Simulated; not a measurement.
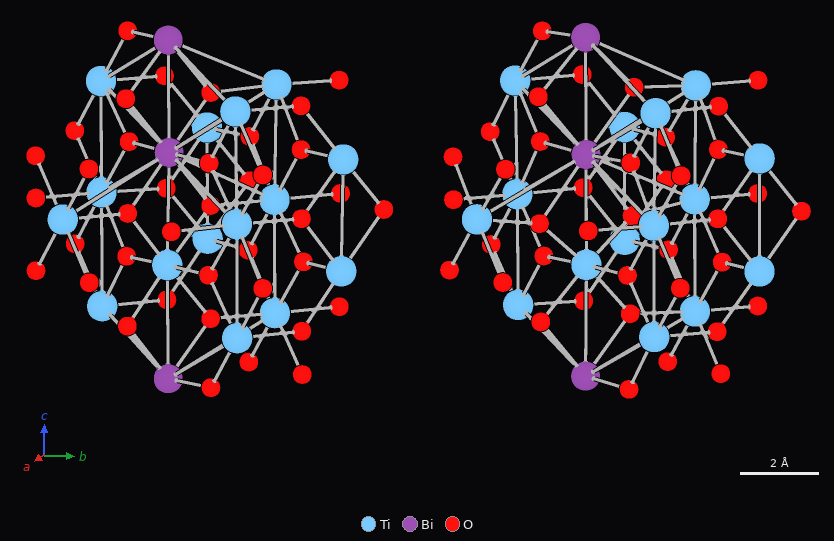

Two geometries of a defect cell of composition Ti$_{22}$Bi$_{2}$O$_{48}$, drawn at one scale. One is the start of a relaxation, the other its converged end. Style: ball-and-stick. Shown: the atoms within 5.0 Å of the atom that moves most (axes of the cell of the calculation (origin shifted)), slightly off an axis.

Computed with DFT, PBEsol, PAW, plane waves. (plane-wave cutoff 420 eV; k-point mesh 1 × 1 × 1; mesh shifted by (0.25, 0.25, 0.25); no spin polarisation; atoms relaxed in a fixed cell; force threshold 0.03 eV/Å; at most 80 steps)

> Which geometry has the lower energy?

The right one is the relaxed one. After 9 geometry steps the energy has fallen by 4.688 eV per cell of the calculation. The largest force component goes from 3.7 to 0.019 eV/Å. The largest move is that of an O atom, 0.31 Å along [−1 1 −3]. Largest moves by element: O 0.31 Å, Ti 0.14 Å, Bi 0.07 Å. The cell stays as it was. Some distances before and after: Bi–O 1.939 → 2.200 Å, Bi–O 1.929 → 2.187 Å, Bi–O 1.961 → 2.179 Å, Bi–O 1.984 → 2.192 Å. Among the angles between lasting bonds that change: Ti–O–Ti 130.1° → 147.8°, Ti–O–Ti 131.9° → 148.7°, Ti–O–Bi 99.5° → 89.8°.

The PBEsol relaxation behind this (72 atoms in its input) took 16 s of wall time on one NVIDIA GB300 GPU, with 8 threads of Arm Neoverse V2. Launch command: `dft run in.yaml --threads 8 --pin off --max-ram 118750MiB --runs-dir r --events-out ev --progress --plain --backend cuda --devices 0,`. The host was shared, so the time is rough. The program was a development build.
